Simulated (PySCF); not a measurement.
CH$_{7}$N$_{3}$Si

```xyz
12

C     2.1015   -0.3252   -0.0795
N     1.1296   -0.6429    0.6584
Si   -0.4928    0.0404    0.5550
N    -0.4778    1.3650   -0.5592
N    -1.6767   -1.0617   -0.0320
H     2.0562    0.4487   -0.8775
H     3.0830   -0.8273    0.0286
H    -0.8672    0.3342    1.9692
H     0.1810    2.1261   -0.4373
H    -1.3689    1.7183   -0.8909
H    -2.0676   -1.7405    0.6112
H    -1.5634   -1.4649   -0.9558
```

Geometry: PBE0-D3(BJ)/def2-SVP.

These are results of PBE0/pcSseg-1, SCF density, gas phase, non-relativistic in PySCF, not measurements.

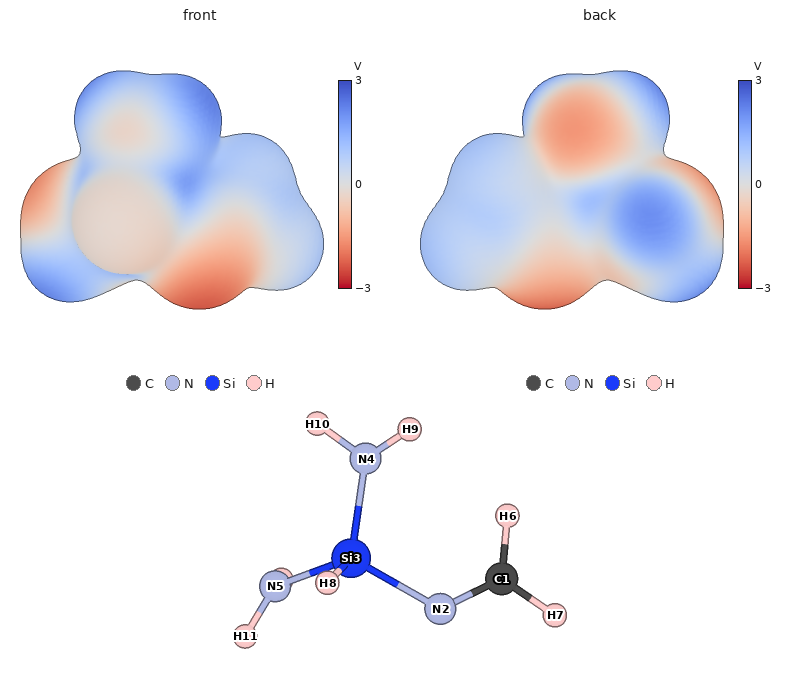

Figure 1. The electrostatic potential painted on the density surface at 0.004 e/bohr³, seen from the front and from behind; the colour scale runs from red (negative) to blue (positive). The bare structure is drawn below in the same view.

Which sites attract a positive test charge, and which a negative one?

A positive charge is drawn to the negative regions and a negative charge to the positive ones. The most negative region (about −2.2 V) lies over N2, the most positive (about +2.1 V) over H9. N2 is a likely acceptor of a hydrogen bond.

How polar is the molecule by this calculation?

Its dipole moment is 1.70 D.

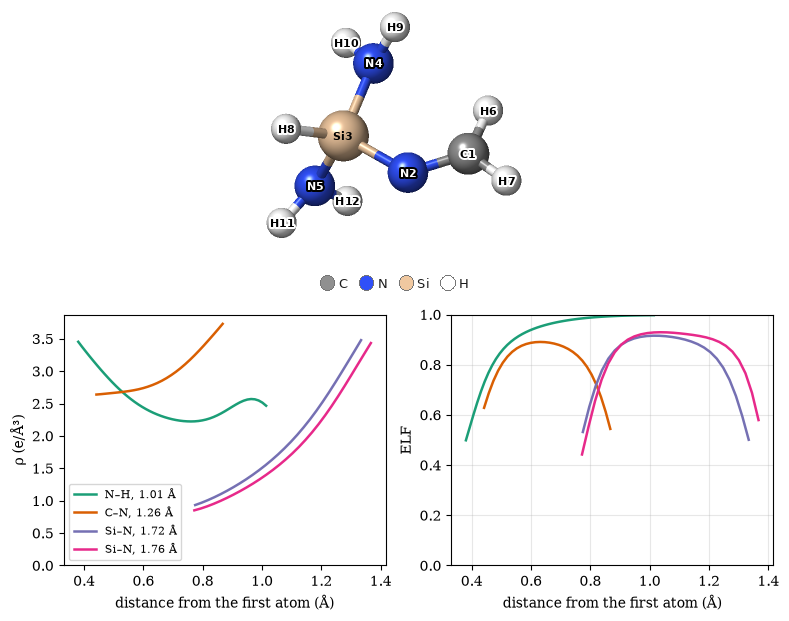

Figure 2. Electron density and electron localisation function along straight lines between neighbouring atoms. The curves leave out the atomic cores. The structure is drawn too.

What can be read from the curves?

N–H (1.01 Å): ρ at the midpoint is about 2.8 e/Å³; the ELF climbs to about 1 towards the hydrogen, as it does in any bond to H: an ordinary covalent bond to hydrogen.
C–N (1.26 Å): ρ is about 2.8 e/Å³ halfway; the ELF peaks at about 0.90 between the atoms: a multiple bond.
Si–N (1.72 Å): ρ is about 1.1 e/Å³ halfway; the ELF peaks at about 0.90 between the atoms (a shared but strongly polarised pair).
Si–N (1.76 Å): ρ is about 1 e/Å³ halfway; the ELF peaks at about 0.95 between the atoms (a polar covalent bond).

The PBE0/pcSseg-1 NMR shielding run behind this (12 atoms in its input) took 11 s on one thread of Arm Neoverse V2, with a peak memory of 0.64 GiB. The host was shared with other jobs.
